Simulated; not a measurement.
Below: the transmission against energy of linear Te chain, one Te replaced by Ta.

Computed with an electronic-structure code: DFT PBE, plane waves, PAW; transmission of a junction in a chain. Run with cutoff 420 eV, 1×1×4 k-mesh, smearing width 0.05 eV, collinear spin, defect one Te replaced by Ta, PAW set soft 2, starting moments 0 0 0 0 0.12 0 1.12 0 0.12 0 0 0 μB. The run is spin-polarised, with a total moment of 2.78 μB a cell (absolute 3.77). The program's warnings: stability check not made and xc potential rough in thin density. The program calls the step of the lead's Hamiltonian too large. The largest term of its error estimate for the conductance is 16 %. Spin-orbit coupling is left out.

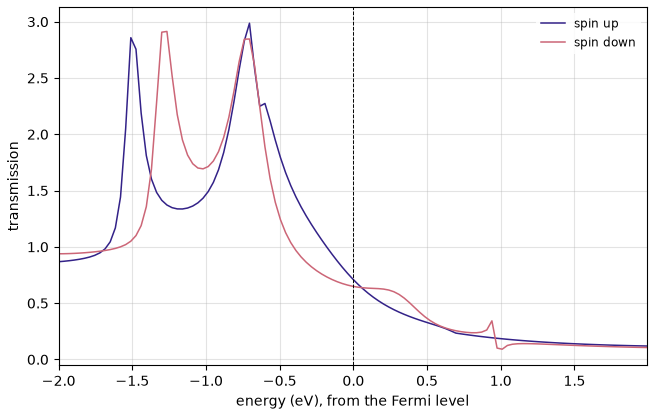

Transmission against energy.

**Question.** What are the main numbers here, and why do they look so?

The transmission at the Fermi level comes to 0.709 (spin up) and 0.649 (spin down). Each channel passes at most one electron wave, so a value between whole numbers means that at least one channel is partly reflected.

The run (SCF, transmission and DOS, PBE, spin-polarised, TaTe11, 12 atoms, k-mesh 1×1×4, cutoff 420 eV) took 5.8 min on 4 threads of Arm Neoverse V2, shared host.

[Hosts, paths, dates, database ids (printed as entryN), source tags and the programs' standing remarks are cut or masked in the printed files.]
